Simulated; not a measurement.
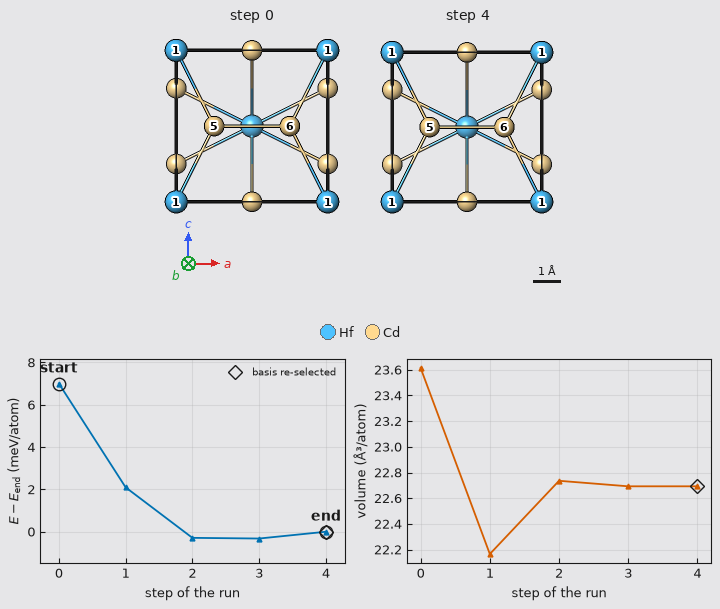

First and last geometry of a relaxation of crystalline HfCd3 (built on the A15_223 type), with the history of the run. A ball-and-stick model of the cell of the calculation, seen along the b axis.

The calculation used an electronic-structure code, DFT PBE, scalar-relativistic, plane waves, PAW; settings changed.

The input:
```yaml
crystal:
  lattice:
    - [5.7378931632, 0.0, 0.0]
    - [0.0, 5.7378931632, 0.0]
    - [0.0, 0.0, 5.7378931632]
  atoms:
    - { symbol: Hf, position: [0.0, 0.0, 0.0] }
    - { symbol: Hf, position: [0.5, 0.5, 0.5] }
    - { symbol: Cd, position: [0.0, 0.5, 0.25] }
    - { symbol: Cd, position: [0.0, 0.5, 0.75] }
    - { symbol: Cd, position: [0.25, 0.0, 0.5] }
    - { symbol: Cd, position: [0.75, 0.0, 0.5] }
    - { symbol: Cd, position: [0.5, 0.75, 0.0] }
    - { symbol: Cd, position: [0.5, 0.25, 0.0] }
basis:
  ecutwfc: 420
kpoints:
  mp_grid: { grid: [8, 8, 8] }
hamiltonian:
  xc: pbe
scf:
  occupations: { method: gaussian, width: 0.05 }
output:
  forces: true
  eigenvalues: true
  stress: true
relax:
  adjacent_minimum: "off"
  f_tol: 0.01
  max_steps: 80
  cell: { stress_tol: 0.05 }
```

Command:
```bash
dft run input.yaml --threads 1 --pin off --max-ram 2560MiB --backend cpu --events-out ev --progress --plain --runs-dir out
```

Q: Read the history and describe the run.

A: It converged. The atoms keep their places relative to the cell (all moves are under 0.005 Å). The drawn cell changes as follows: a = b = c 5.738 → 5.662 Å (−1.3 %); the volume changes by −3.9 %. Near-neighbour distances that change, for instance: Hf1–Cd3 3.208 → 3.165 Å, Cd3–Cd4 2.869 → 2.831 Å. The space group stays Pm-3n (No. 223). Over 3 accepted moves (4 points after the start) the energy falls by 7.0 meV per atom. All forces vanish by symmetry, so only the cell relaxes. The pressure goes from −2.34 to 0.00 GPa. The SCF was repeated once at an unchanged geometry on a basis and grid sized afresh for the cell, which shifted the energy by 0.3 meV per atom at most. The run took 110 s on 1 thread of Intel(R) Xeon(R) 6975P-C (Granite Rapids), on a shared host, peak memory 0.79 GiB.

| step | E − E(0), meV/atom | pressure, GPa | volume, Å³/atom | note |
| --- | --- | --- | --- | --- |
| 0 | 0.00 | -2.34 | 23.614 |  |
| 1 | -4.91 | 1.62 | 22.165 |  |
| 2 | -7.29 | -0.12 | 22.736 |  |
| 3 | -7.33 | 0.00 | 22.693 |  |
| 4 | -7.01 | 0.00 | 22.693 | same geometry, new basis |
